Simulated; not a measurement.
**Run report: SiH$_{5}$ClO$_{4}$, molecular dynamics (part 1 of 3)**

System: SiH$_{5}$ClO$_{4}$.
Method: RKS PBE0/def2-SVP.

It belongs to a series of runs on one base structure; here: dynamics from the highest image of the converged band. Figures and captions count atoms from 1; the log counts them from 0 in places.

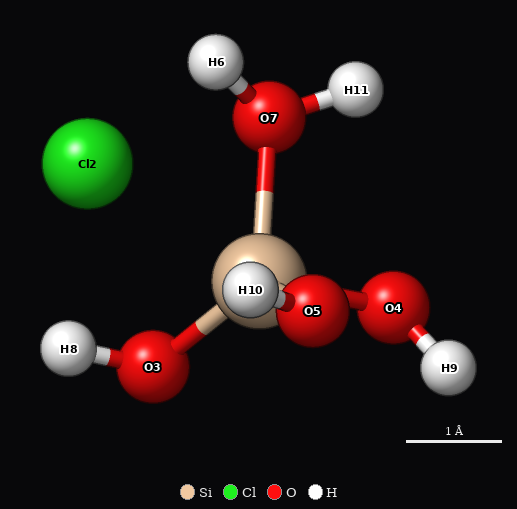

**Figure 1.** The structure as given in the input (ball-and-stick view, seen at a tilt; atoms are numbered from 1 in the order of the input).

**Input file**
```yaml
crystal:
  periodic: [false, false, false]
  atoms:
    - { symbol: Si, position_ang: [-0.065762, -0.322815, 0.181021] }
    - { symbol: Cl, position_ang: [2.051154, 0.549548, -0.681176] }
    - { symbol: O, position_ang: [0.688356, -0.702416, 1.587146] }
    - { symbol: O, position_ang: [-1.69081, -0.375825, 0.572198] }
    - { symbol: O, position_ang: [-0.100174, -1.283146, -1.163667] }
    - { symbol: H, position_ang: [0.408018, 1.883429, -0.498408] }
    - { symbol: O, position_ang: [-0.333489, 1.523167, 0.042969] }
    - { symbol: H, position_ang: [1.641156, -0.563389, 1.522601] }
    - { symbol: H, position_ang: [-2.117995, -1.187716, 0.28484] }
    - { symbol: H, position_ang: [0.752194, -1.284682, -1.617577] }
    - { symbol: H, position_ang: [-1.232649, 1.763845, -0.229949] }
basis:
  gaussian: { orbitals: def2-SVP }
hamiltonian:
  xc: pbe0
md:
  timestep: 0.5
  n_steps: 196
  ensemble: nve
  temperature: 300.0
  initial_velocities: maxwell_boltzmann
  seed: 4691
```

Run as:
```bash
dft run input.yaml --threads 2 --pin off --max-ram 3072MiB --backend cpu --events-out ev --progress --plain --runs-dir out
```

**Log**
```
Engine: dft, x86_64-unknown-linux-gnu
Functional definition: PBE0
  parameter a = 0.25
  parameter kappa = 0.804
  parameter beta = 0.06672455060314922
  exchange = (1 - a)*pbe_x(kappa = kappa, mu = beta*pi^2/3) + a*exact_x
  correlation = pbe_c(beta = beta)
1174 factors; integrals over basis functions are off by at most 4.3e-4 eV
mean field evaluation 1: about -28634.7452 eV, gradient 8.1e1 eV
mean field evaluation 2: about -28624.0924 eV, gradient 1.1e2 eV
mean field evaluation 4: about -28645.8477 eV, gradient 3.0e0 eV
mean field evaluation 8: about -28645.8623 eV, gradient 5.4e-2 eV
mean field evaluation 16: about -28645.8623 eV, gradient 1.2e-5 eV
mean field -28645.86226892 eV, -1052.7160215200 hartree, gradient 1.2e-5 eV, S^2 0.000000; 0 other end points of the search recorded, 0 dependent functions left out
the calculation of the forces begins
reference -28645.86229210 eV, -1052.7160223718 hartree; 34, 34 occupied and 83, 83 virtual orbitals, 1174 factors
md step     0: t =     0.00 fs  T =   300.0 K  F+E_penalty+E_count = -28645.86226892 eV  E_kin = 0.349002 eV  conserved = -28645.51326692 eV  (25 SCF iters)
these checks for a lower state are left out or cut short: starts, cluster_reference, orbital_swaps, neighbouring_geometries, increment
1174 factors; integrals over basis functions are off by at most 4.3e-4 eV
mean field -28645.85684842 eV, -1052.7158223203 hartree, gradient 4.5e-5 eV, S^2 0.000000; 0 other end points of the search recorded, 0 dependent functions left out
the calculation of the forces begins
reference -28645.85687157 eV, -1052.7158231712 hartree; 34, 34 occupied and 83, 83 virtual orbitals, 1174 factors
md step     1: t =     0.50 fs  T =   295.5 K  F+E_penalty+E_count = -28645.85684842 eV  E_kin = 0.343716 eV  conserved = -28645.51313267 eV  (24 SCF iters)
[... from here on the SCF iterations and repeated set-up lines of each step are left out, up to the last step ...]
md step     2: t =     1.00 fs  T =   283.9 K  F+E_penalty+E_count = -28645.84309432 eV  E_kin = 0.330329 eV  conserved = -28645.51276571 eV  (24 SCF iters)
md step     3: t =     1.50 fs  T =   270.2 K  F+E_penalty+E_count = -28645.82672405 eV  E_kin = 0.314383 eV  conserved = -28645.51234060 eV  (24 SCF iters)
md step     4: t =     2.00 fs  T =   259.8 K  F+E_penalty+E_count = -28645.81429721 eV  E_kin = 0.302211 eV  conserved = -28645.51208573 eV  (24 SCF iters)
md step     5: t =     2.50 fs  T =   255.8 K  F+E_penalty+E_count = -28645.80973790 eV  E_kin = 0.297591 eV  conserved = -28645.51214655 eV  (24 SCF iters)
md step     6: t =     3.00 fs  T =   257.6 K  F+E_penalty+E_count = -28645.81214789 eV  E_kin = 0.299664 eV  conserved = -28645.51248364 eV  (24 SCF iters)
md step     7: t =     3.50 fs  T =   260.9 K  F+E_penalty+E_count = -28645.81639667 eV  E_kin = 0.303498 eV  conserved = -28645.51289894 eV  (24 SCF iters)
md step     8: t =     4.00 fs  T =   260.4 K  F+E_penalty+E_count = -28645.81610719 eV  E_kin = 0.302940 eV  conserved = -28645.51316755 eV  (24 SCF iters)
md step     9: t =     4.50 fs  T =   252.7 K  F+E_penalty+E_count = -28645.80709379 eV  E_kin = 0.293929 eV  conserved = -28645.51316482 eV  (24 SCF iters)
md step    10: t =     5.00 fs  T =   237.6 K  F+E_penalty+E_count = -28645.78933409 eV  E_kin = 0.276426 eV  conserved = -28645.51290829 eV  (25 SCF iters)
md step    11: t =     5.50 fs  T =   218.5 K  F+E_penalty+E_count = -28645.76675371 eV  E_kin = 0.254227 eV  conserved = -28645.51252642 eV  (25 SCF iters)
md step    12: t =     6.00 fs  T =   200.3 K  F+E_penalty+E_count = -28645.74525635 eV  E_kin = 0.233065 eV  conserved = -28645.51219179 eV  (26 SCF iters)
md step    13: t =     6.50 fs  T =   187.4 K  F+E_penalty+E_count = -28645.73004146 eV  E_kin = 0.217997 eV  conserved = -28645.51204442 eV  (24 SCF iters)
md step    14: t =     7.00 fs  T =   181.6 K  F+E_penalty+E_count = -28645.72340873 eV  E_kin = 0.211275 eV  conserved = -28645.51213387 eV  (25 SCF iters)
md step    15: t =     7.50 fs  T =   181.9 K  F+E_penalty+E_count = -28645.72397029 eV  E_kin = 0.211566 eV  conserved = -28645.51240409 eV  (25 SCF iters)
md step    16: t =     8.00 fs  T =   184.6 K  F+E_penalty+E_count = -28645.72751007 eV  E_kin = 0.214781 eV  conserved = -28645.51272893 eV  (26 SCF iters)
md step    17: t =     8.50 fs  T =   185.7 K  F+E_penalty+E_count = -28645.72895608 eV  E_kin = 0.215984 eV  conserved = -28645.51297158 eV  (26 SCF iters)
md step    18: t =     9.00 fs  T =   181.8 K  F+E_penalty+E_count = -28645.72455325 eV  E_kin = 0.211521 eV  conserved = -28645.51303180 eV  (25 SCF iters)
md step    19: t =     9.50 fs  T =   172.4 K  F+E_penalty+E_count = -28645.71345256 eV  E_kin = 0.200576 eV  conserved = -28645.51287624 eV  (26 SCF iters)
md step    20: t =    10.00 fs  T =   159.6 K  F+E_penalty+E_count = -28645.69821258 eV  E_kin = 0.185657 eV  conserved = -28645.51255589 eV  (26 SCF iters)
md step    21: t =    10.50 fs  T =   147.6 K  F+E_penalty+E_count = -28645.68392862 eV  E_kin = 0.171719 eV  conserved = -28645.51220965 eV  (25 SCF iters)
md step    22: t =    11.00 fs  T =   141.0 K  F+E_penalty+E_count = -28645.67601058 eV  E_kin = 0.163989 eV  conserved = -28645.51202134 eV  (22 SCF iters)
md step    23: t =    11.50 fs  T =   142.0 K  F+E_penalty+E_count = -28645.67735217 eV  E_kin = 0.165235 eV  conserved = -28645.51211706 eV  (23 SCF iters)
md step    24: t =    12.00 fs  T =   149.6 K  F+E_penalty+E_count = -28645.68646145 eV  E_kin = 0.173999 eV  conserved = -28645.51246258 eV  (26 SCF iters)
md step    25: t =    12.50 fs  T =   159.2 K  F+E_penalty+E_count = -28645.69802630 eV  E_kin = 0.185162 eV  conserved = -28645.51286459 eV  (25 SCF iters)
md step    26: t =    13.00 fs  T =   165.7 K  F+E_penalty+E_count = -28645.70584781 eV  E_kin = 0.192751 eV  conserved = -28645.51309632 eV  (25 SCF iters)
md step    27: t =    13.50 fs  T =   166.1 K  F+E_penalty+E_count = -28645.70628028 eV  E_kin = 0.193236 eV  conserved = -28645.51304434 eV  (26 SCF iters)
md step    28: t =    14.00 fs  T =   160.9 K  F+E_penalty+E_count = -28645.69999290 eV  E_kin = 0.187228 eV  conserved = -28645.51276479 eV  (25 SCF iters)
md step    29: t =    14.50 fs  T =   153.6 K  F+E_penalty+E_count = -28645.69117252 eV  E_kin = 0.178745 eV  conserved = -28645.51242790 eV  (25 SCF iters)
md step    30: t =    15.00 fs  T =   148.5 K  F+E_penalty+E_count = -28645.68494654 eV  E_kin = 0.172736 eV  conserved = -28645.51221041 eV  (26 SCF iters)
md step    31: t =    15.50 fs  T =   148.2 K  F+E_penalty+E_count = -28645.68466510 eV  E_kin = 0.172463 eV  conserved = -28645.51220223 eV  (26 SCF iters)
md step    32: t =    16.00 fs  T =   153.1 K  F+E_penalty+E_count = -28645.69047987 eV  E_kin = 0.178103 eV  conserved = -28645.51237692 eV  (25 SCF iters)
md step    33: t =    16.50 fs  T =   160.8 K  F+E_penalty+E_count = -28645.69969469 eV  E_kin = 0.187063 eV  conserved = -28645.51263165 eV  (25 SCF iters)
md step    34: t =    17.00 fs  T =   168.0 K  F+E_penalty+E_count = -28645.70833083 eV  E_kin = 0.195478 eV  conserved = -28645.51285259 eV  (25 SCF iters)
md step    35: t =    17.50 fs  T =   171.9 K  F+E_penalty+E_count = -28645.71291472 eV  E_kin = 0.199952 eV  conserved = -28645.51296280 eV  (26 SCF iters)
md step    36: t =    18.00 fs  T =   170.9 K  F+E_penalty+E_count = -28645.71172906 eV  E_kin = 0.198794 eV  conserved = -28645.51293523 eV  (25 SCF iters)
md step    37: t =    18.50 fs  T =   165.5 K  F+E_penalty+E_count = -28645.70526805 eV  E_kin = 0.192480 eV  conserved = -28645.51278756 eV  (25 SCF iters)
md step    38: t =    19.00 fs  T =   157.6 K  F+E_penalty+E_count = -28645.69595068 eV  E_kin = 0.183376 eV  conserved = -28645.51257427 eV  (25 SCF iters)
md step    39: t =    19.50 fs  T =   150.3 K  F+E_penalty+E_count = -28645.68720944 eV  E_kin = 0.174827 eV  conserved = -28645.51238292 eV  (25 SCF iters)
md step    40: t =    20.00 fs  T =   145.9 K  F+E_penalty+E_count = -28645.68207033 eV  E_kin = 0.169756 eV  conserved = -28645.51231456 eV  (25 SCF iters)
md step    41: t =    20.50 fs  T =   145.4 K  F+E_penalty+E_count = -28645.68159392 eV  E_kin = 0.169165 eV  conserved = -28645.51242882 eV  (26 SCF iters)
md step    42: t =    21.00 fs  T =   147.3 K  F+E_penalty+E_count = -28645.68402644 eV  E_kin = 0.171347 eV  conserved = -28645.51267932 eV  (25 SCF iters)
md step    43: t =    21.50 fs  T =   148.4 K  F+E_penalty+E_count = -28645.68556573 eV  E_kin = 0.172651 eV  conserved = -28645.51291464 eV  (25 SCF iters)
md step    44: t =    22.00 fs  T =   145.9 K  F+E_penalty+E_count = -28645.68265344 eV  E_kin = 0.169675 eV  conserved = -28645.51297811 eV  (25 SCF iters)
md step    45: t =    22.50 fs  T =   138.8 K  F+E_penalty+E_count = -28645.67430942 eV  E_kin = 0.161482 eV  conserved = -28645.51282784 eV  (25 SCF iters)
md step    46: t =    23.00 fs  T =   129.1 K  F+E_penalty+E_count = -28645.66276203 eV  E_kin = 0.150196 eV  conserved = -28645.51256564 eV  (25 SCF iters)
md step    47: t =    23.50 fs  T =   120.0 K  F+E_penalty+E_count = -28645.65194535 eV  E_kin = 0.139592 eV  conserved = -28645.51235340 eV  (26 SCF iters)
md step    48: t =    24.00 fs  T =   114.1 K  F+E_penalty+E_count = -28645.64507932 eV  E_kin = 0.132784 eV  conserved = -28645.51229547 eV  (25 SCF iters)
md step    49: t =    24.50 fs  T =   112.3 K  F+E_penalty+E_count = -28645.64306558 eV  E_kin = 0.130681 eV  conserved = -28645.51238427 eV  (25 SCF iters)
md step    50: t =    25.00 fs  T =   113.5 K  F+E_penalty+E_count = -28645.64455601 eV  E_kin = 0.132025 eV  conserved = -28645.51253116 eV  (26 SCF iters)
md step    51: t =    25.50 fs  T =   115.7 K  F+E_penalty+E_count = -28645.64726261 eV  E_kin = 0.134621 eV  conserved = -28645.51264173 eV  (25 SCF iters)
md step    52: t =    26.00 fs  T =   117.5 K  F+E_penalty+E_count = -28645.64941218 eV  E_kin = 0.136743 eV  conserved = -28645.51266959 eV  (25 SCF iters)
md step    53: t =    26.50 fs  T =   118.5 K  F+E_penalty+E_count = -28645.65050160 eV  E_kin = 0.137875 eV  conserved = -28645.51262673 eV  (25 SCF iters)
md step    54: t =    27.00 fs  T =   119.1 K  F+E_penalty+E_count = -28645.65116444 eV  E_kin = 0.138607 eV  conserved = -28645.51255731 eV  (26 SCF iters)
md step    55: t =    27.50 fs  T =   120.4 K  F+E_penalty+E_count = -28645.65251647 eV  E_kin = 0.140015 eV  conserved = -28645.51250106 eV  (25 SCF iters)
md step    56: t =    28.00 fs  T =   123.0 K  F+E_penalty+E_count = -28645.65553630 eV  E_kin = 0.143066 eV  conserved = -28645.51247051 eV  (26 SCF iters)
md step    57: t =    28.50 fs  T =   127.5 K  F+E_penalty+E_count = -28645.66081692 eV  E_kin = 0.148354 eV  conserved = -28645.51246256 eV  (26 SCF iters)
md step    58: t =    29.00 fs  T =   134.1 K  F+E_penalty+E_count = -28645.66854726 eV  E_kin = 0.156062 eV  conserved = -28645.51248557 eV  (25 SCF iters)
md step    59: t =    29.50 fs  T =   142.5 K  F+E_penalty+E_count = -28645.67837582 eV  E_kin = 0.165820 eV  conserved = -28645.51255614 eV  (25 SCF iters)
md step    60: t =    30.00 fs  T =   151.8 K  F+E_penalty+E_count = -28645.68922046 eV  E_kin = 0.176562 eV  conserved = -28645.51265828 eV  (25 SCF iters)
md step    61: t =    30.50 fs  T =   160.6 K  F+E_penalty+E_count = -28645.69956293 eV  E_kin = 0.186835 eV  conserved = -28645.51272784 eV  (25 SCF iters)
md step    62: t =    31.00 fs  T =   168.2 K  F+E_penalty+E_count = -28645.70839055 eV  E_kin = 0.195684 eV  conserved = -28645.51270702 eV  (26 SCF iters)
md step    63: t =    31.50 fs  T =   174.8 K  F+E_penalty+E_count = -28645.71600480 eV  E_kin = 0.203393 eV  conserved = -28645.51261211 eV  (26 SCF iters)
md step    64: t =    32.00 fs  T =   181.6 K  F+E_penalty+E_count = -28645.72376327 eV  E_kin = 0.211236 eV  conserved = -28645.51252704 eV  (25 SCF iters)
md step    65: t =    32.50 fs  T =   189.4 K  F+E_penalty+E_count = -28645.73285910 eV  E_kin = 0.220333 eV  conserved = -28645.51252609 eV  (25 SCF iters)
md step    66: t =    33.00 fs  T =   198.2 K  F+E_penalty+E_count = -28645.74323913 eV  E_kin = 0.230630 eV  conserved = -28645.51260940 eV  (26 SCF iters)
md step    67: t =    33.50 fs  T =   207.1 K  F+E_penalty+E_count = -28645.75359263 eV  E_kin = 0.240881 eV  conserved = -28645.51271120 eV  (25 SCF iters)
md step    68: t =    34.00 fs  T =   214.5 K  F+E_penalty+E_count = -28645.76231982 eV  E_kin = 0.249561 eV  conserved = -28645.51275888 eV  (26 SCF iters)
md step    69: t =    34.50 fs  T =   220.0 K  F+E_penalty+E_count = -28645.76862586 eV  E_kin = 0.255900 eV  conserved = -28645.51272605 eV  (25 SCF iters)
md step    70: t =    35.00 fs  T =   223.7 K  F+E_penalty+E_count = -28645.77293390 eV  E_kin = 0.260287 eV  conserved = -28645.51264665 eV  (25 SCF iters)
md step    71: t =    35.50 fs  T =   226.8 K  F+E_penalty+E_count = -28645.77639703 eV  E_kin = 0.263811 eV  conserved = -28645.51258612 eV  (24 SCF iters)
md step    72: t =    36.00 fs  T =   229.8 K  F+E_penalty+E_count = -28645.77992877 eV  E_kin = 0.267336 eV  conserved = -28645.51259246 eV  (24 SCF iters)
md step    73: t =    36.50 fs  T =   232.8 K  F+E_penalty+E_count = -28645.78349187 eV  E_kin = 0.270834 eV  conserved = -28645.51265815 eV  (24 SCF iters)
md step    74: t =    37.00 fs  T =   235.1 K  F+E_penalty+E_count = -28645.78620150 eV  E_kin = 0.273475 eV  conserved = -28645.51272630 eV  (24 SCF iters)
md step    75: t =    37.50 fs  T =   235.9 K  F+E_penalty+E_count = -28645.78713476 eV  E_kin = 0.274391 eV  conserved = -28645.51274415 eV  (24 SCF iters)
md step    76: t =    38.00 fs  T =   235.0 K  F+E_penalty+E_count = -28645.78608238 eV  E_kin = 0.273370 eV  conserved = -28645.51271266 eV  (24 SCF iters)
md step    77: t =    38.50 fs  T =   232.8 K  F+E_penalty+E_count = -28645.78354523 eV  E_kin = 0.270869 eV  conserved = -28645.51267587 eV  (24 SCF iters)
md step    78: t =    39.00 fs  T =   229.9 K  F+E_penalty+E_count = -28645.78012073 eV  E_kin = 0.267458 eV  conserved = -28645.51266289 eV  (24 SCF iters)
md step    79: t =    39.50 fs  T =   226.4 K  F+E_penalty+E_count = -28645.77608743 eV  E_kin = 0.263432 eV  conserved = -28645.51265582 eV  (24 SCF iters)
md step    80: t =    40.00 fs  T =   222.6 K  F+E_penalty+E_count = -28645.77162710 eV  E_kin = 0.259002 eV  conserved = -28645.51262517 eV  (26 SCF iters)
md step    81: t =    40.50 fs  T =   218.9 K  F+E_penalty+E_count = -28645.76720997 eV  E_kin = 0.254631 eV  conserved = -28645.51257867 eV  (25 SCF iters)
md step    82: t =    41.00 fs  T =   215.7 K  F+E_penalty+E_count = -28645.76347697 eV  E_kin = 0.250920 eV  conserved = -28645.51255736 eV  (25 SCF iters)
md step    83: t =    41.50 fs  T =   213.3 K  F+E_penalty+E_count = -28645.76067076 eV  E_kin = 0.248084 eV  conserved = -28645.51258699 eV  (26 SCF iters)
md step    84: t =    42.00 fs  T =   211.2 K  F+E_penalty+E_count = -28645.75828977 eV  E_kin = 0.245645 eV  conserved = -28645.51264455 eV  (25 SCF iters)
md step    85: t =    42.50 fs  T =   208.7 K  F+E_penalty+E_count = -28645.75543780 eV  E_kin = 0.242762 eV  conserved = -28645.51267581 eV  (25 SCF iters)
md step    86: t =    43.00 fs  T =   205.4 K  F+E_penalty+E_count = -28645.75162917 eV  E_kin = 0.238988 eV  conserved = -28645.51264136 eV  (25 SCF iters)
md step    87: t =    43.50 fs  T =   201.8 K  F+E_penalty+E_count = -28645.74736475 eV  E_kin = 0.234812 eV  conserved = -28645.51255274 eV  (25 SCF iters)
```

Time and hardware: the PBE0/def2-SVP dynamics run behind this (11 atoms in its input) took 5.8 min (wall time) on 2 threads of Intel Xeon 6975P-C (Granite Rapids), with a peak memory of 0.3 GiB. The host was shared, so the time is rough. The program was a development build.
